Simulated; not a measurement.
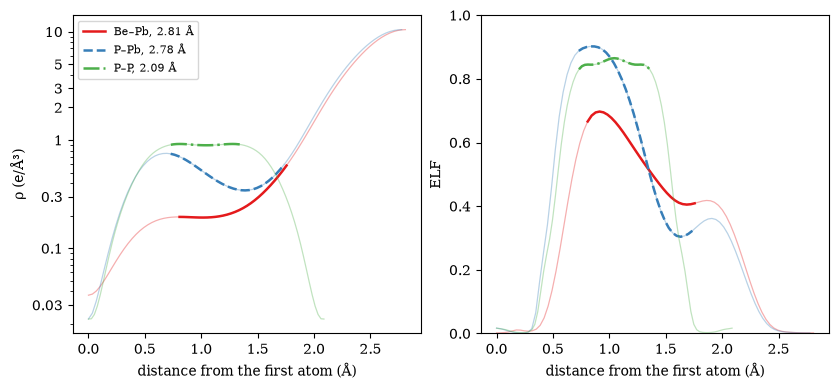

*BeP₂Pb₂. Valence pseudo-density and ELF along straight lines between neighbouring atoms. Thin, pale parts lie inside the atomic spheres.*

Space group R-3m; a cell that goes back to a database of computed crystals (as listed there, or changed since), not necessarily the ambient phase; started from the CaGa2As2-166 prototype, which need not be the ambient phase.

These are results of DFT, r2SCAN+rVV10, plane waves, PAW, not measurements.

Core electrons are frozen (PAW), and the valence fields are smoothed inside the atomic spheres.

```
Be P Pb
1.0
     4.03536    0.00000    0.00000
    -2.01768    3.49472    0.00000
     0.00000    0.00000   24.74950
Be P Pb
3 6 6
Direct
  0.00000 0.00000 0.00000
  0.66667 0.33333 0.33333
  0.33333 0.66667 0.66667
  0.33333 0.66667 0.12449
  0.00000 0.00000 0.45782
  0.66667 0.33333 0.79116
  0.33333 0.66667 0.20884
  0.00000 0.00000 0.54218
  0.66667 0.33333 0.87551
  0.00000 0.00000 0.26989
  0.66667 0.33333 0.60322
  0.33333 0.66667 0.93656
  0.66667 0.33333 0.06344
  0.33333 0.66667 0.39678
  0.00000 0.00000 0.73011
```

### What can be read from the curves?

Be–Pb (2.81 Å): ρ is about 0.25 e/Å³ halfway, with its minimum of 0.19 e/Å³ about 1.0 Å from Be; the ELF is about 0.50 at the midpoint.
P–Pb (2.78 Å): the density is about 0.34 e/Å³ at the midpoint; the ELF peaks at about 0.90 in the valence shell of P, 0.8 Å from its nucleus, and drops to about 0.30 between the two atoms.
P–P (2.09 Å): ρ at the midpoint is about 0.89 e/Å³; the ELF peaks at about 0.85 between the atoms: a covalent bond.

The r2SCAN+rVV10 single point behind this (5 atoms in its input) took 38 s of wall time on 2 threads of AMD EPYC (Zen 3), with a peak memory of 0.97 GiB. The command was `dft run input.yaml --threads 2 --pin off --max-ram 2211MiB --backend cpu --events-out ev --progress --plain --runs-dir out`. The host was shared, so the time is rough. The program was a development build.
